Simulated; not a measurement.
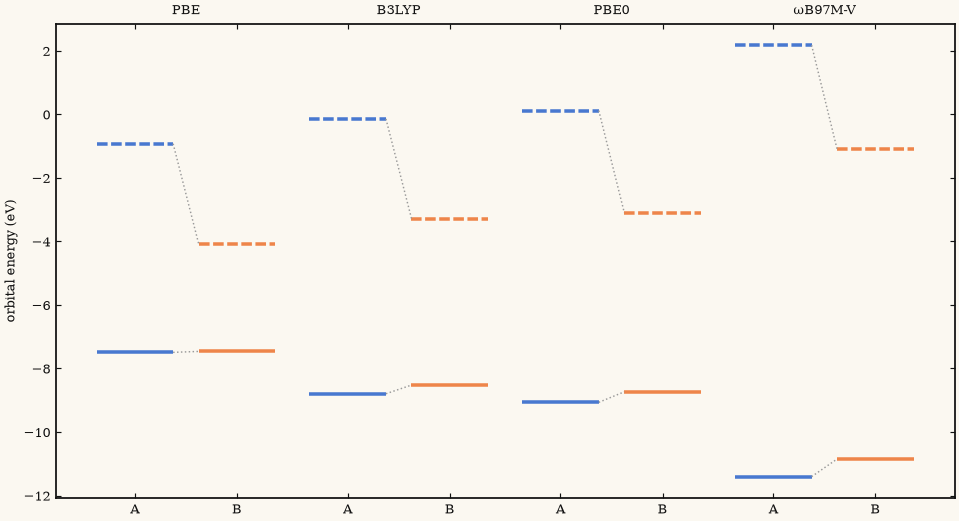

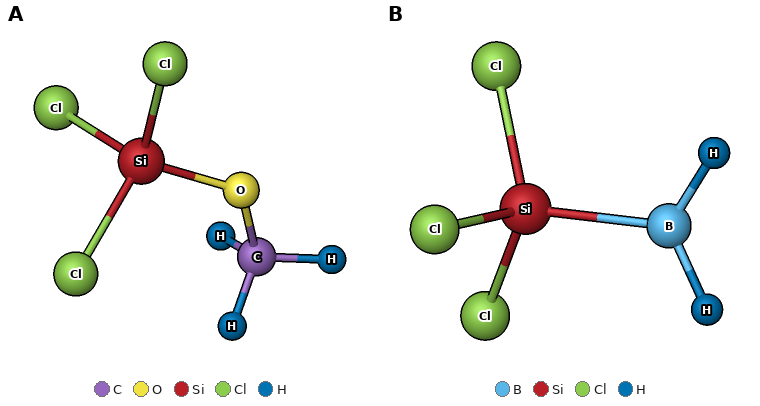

One change: A, CH₃Cl₃OSi (SMILES CO[Si](Cl)(Cl)Cl), becomes B, BSiH₂Cl₃ (SMILES B[Si](Cl)(Cl)Cl). CH₃O (bound through O) on Si is replaced by BH₂. HOMO (solid) and LUMO (dashed) computed in def2-TZVPP at PBE0-D4/def2-TZVP geometries, both minima by their frequencies, gas phase. Empty levels above zero depend strongly on the basis.

> What does the change do to HOMO and LUMO?

PBE: the HOMO rises by 0.03 eV, the LUMO falls by 3.15 eV, and the separation goes from 6.57 to 3.39 eV. B3LYP: the HOMO rises by 0.27 eV, the LUMO falls by 3.13 eV, and the separation goes from 8.65 to 5.24 eV. PBE0: the HOMO rises by 0.33 eV, the LUMO falls by 3.22 eV, and the separation goes from 9.19 to 5.64 eV. ωB97M-V: the HOMO rises by 0.56 eV, the LUMO falls by 3.28 eV, and the separation goes from 13.58 to 9.75 eV.

> Do the functionals agree on the effect?

They agree on the direction for both levels; the HOMO shift lies between 0.03 and 0.56 eV and the LUMO shift between −3.28 and −3.13 eV, while the separations themselves differ by up to 7.0 eV between functionals.
